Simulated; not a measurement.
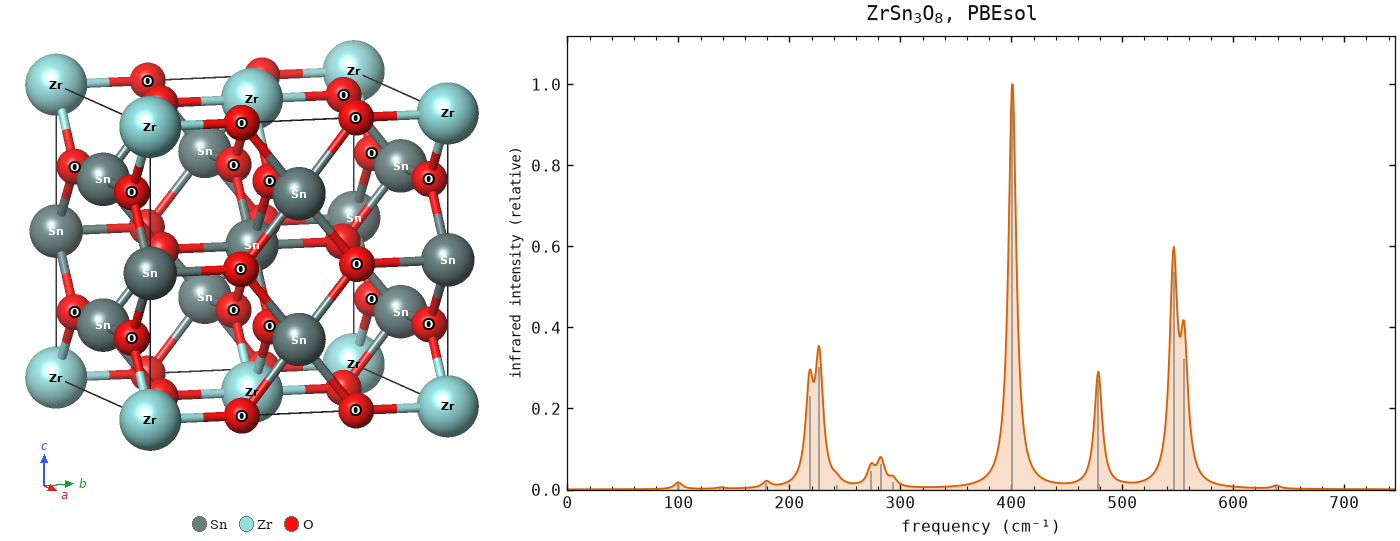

Calculation: perturbation theory at the zone centre of a relaxed insulator, optical modes (intensities summed over a level), dielectric tensors and Born charges, a negative frequency is imaginary, spin-unpolarised plane waves. Level: PBEsol.

```json
{"setting": "periodic directions", "value": "3"}
{"setting": "potentials", "value": "PAW"}
{"setting": "wave cutoff", "value": "420 eV"}
{"setting": "k mesh", "value": "4×4×4"}
```

Structure:
```yaml
crystal:
  lattice:
    - [3.38300, -3.39856, 0.00000]
    - [3.38300, 3.39856, 0.00000]
    - [0.00000, 0.00000, 6.44364]
  atoms:
    - { symbol: Sn, position: [0.50000, 0.50000, 0.25108] }
    - { symbol: Zr, position: [0.00000, 0.00000, 0.00000] }
    - { symbol: O, position: [0.19506, 0.19506, 0.25162] }
    - { symbol: O, position: [0.80494, 0.80494, 0.25162] }
    - { symbol: O, position: [0.69231, 0.30769, 0.00000] }
    - { symbol: O, position: [0.30769, 0.69231, 0.00000] }
    - { symbol: Sn, position: [0.50000, 0.50000, 0.74892] }
    - { symbol: Sn, position: [0.00000, 0.00000, 0.50000] }
    - { symbol: O, position: [0.19506, 0.19506, 0.74838] }
    - { symbol: O, position: [0.80494, 0.80494, 0.74838] }
    - { symbol: O, position: [0.69511, 0.30489, 0.50000] }
    - { symbol: O, position: [0.30489, 0.69511, 0.50000] }
```

Figure. Infrared spectrum of the zone-centre phonons for ZrSn₃O₈, space group Cmmm (No. 65) (cell built by us, not taken from a database). Lines are broadened by Lorentzians of 8.5 cm⁻¹ full width; the spectrum is scaled to its strongest line. These are zero-field (TO) frequencies; inactive modes don't show. The conventional cell is drawn beside the plot.

The strongest infrared line is at 400.9 cm⁻¹, followed by 546.2 (54 % of it), 555.7 (32 % of it) and 226.8 (30 % of it).

Keep in mind: empty bands loosely converged; field response not settled on the k mesh; reference bands not vouched for.

Cost: the PBEsol phonon run behind this needed 90 s (wall time) on one NVIDIA H100 GPU, with 2 threads of AMD EPYC 7R13 (Zen 3). The host was shared, so the time is rough. The program was a development build.
